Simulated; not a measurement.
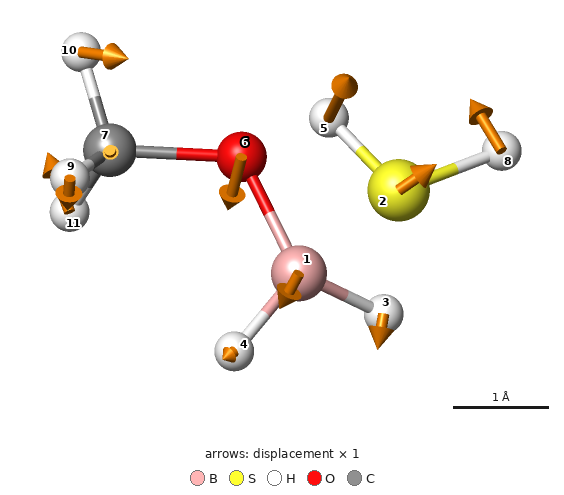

This is a relaxation of CH7BOS (started from a transition state, displaced along its imaginary mode). The starting structure is drawn; orange arrows show the displacements, at their true length. The two geometries are superimposed by the best rigid fit.

A ball-and-stick model, seen at a tilt.

Method: RKS PBE0-D4/def2-TZVP. Set-up: force threshold 0.005 eV/Å; at most 200 steps.

Which element moves most?

Answer. Hydrogen: up to 1.14 Å, against 0.77 Å for oxygen.

What did the optimiser do to the structure, and how much energy did it gain?

Answer. The largest move after the best rigid fit is that of H5, 1.14 Å. Largest moves by element: H 1.14 Å, O 0.77 Å, S 0.50 Å, B 0.49 Å, C 0.14 Å. Among the contacts that change: B1–S2 2.148 → 3.008 Å, S2–H5 1.214 → 1.342 Å, B1–O6 1.422 → 1.347 Å, O6–C7 1.388 → 1.410 Å. Bond angles that change, for instance: H3–B1–H4 116.6° → 122.6°, B1–O6–C7 117.5° → 121.6°. Among other motions, groups turn about O6–C7 by about 60°, B1–O6 by about 30°. After 35 accepted moves (36 points after the start) the energy has fallen by 89.2 kJ/mol. The largest force component goes from 4.2 to 0.0039 eV/Å. The line search rejected the trial step at point 6 of the run, counted from 0. The forces were under the threshold at step 32 (counted from 0), but the run went on from there. The run took 2.1 min on 4 threads of Arm Neoverse N1, on a shared host.
